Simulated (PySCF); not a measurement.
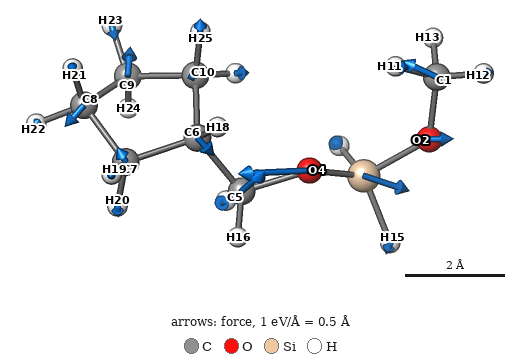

Starting geometry of C7H16O2Si with the computed forces as blue arrows. Style: ball-and-stick. Shown face on.

The start comes from GFN2-xTB. Its atoms were then displaced at random by about 0.01 Å.

All numbers below come from PBE0-D3(BJ)/def2-SVP geometry optimisation, gas phase (PySCF 2.14.0, density-fitted response routines). 

### Is this structure relaxed? If not, where do the atoms go?

It isn't relaxed: the largest force vector, on an O atom, is 3.38 eV/Å. The final displacements have little in common with the starting forces (cosine between the two patterns 0.01). The largest move after the best rigid fit is that of an H atom, 1.28 Å. Largest moves by element: H 1.28 Å, C 0.77 Å, O 0.49 Å, Si 0.41 Å. Among the contacts that change: O–Si 1.584 → 1.657 Å, H–Si 1.453 → 1.500 Å, C–H 1.077 → 1.110 Å, C–O 1.435 → 1.402 Å. Among the angles between lasting bonds that change: C–O–Si 130.2° → 124.9°, O–Si–H 99.7° → 104.8°, O–Si–O 105.9° → 109.9°. Among other motions, torsion angles change about O–Si by about 35°, C–O by about 25°. The energy falls by 7.96 kcal/mol in 17 geometry steps. Cost: 6 min on 1 thread of Intel(R) Xeon(R) 6975P-C, with other jobs on the host.
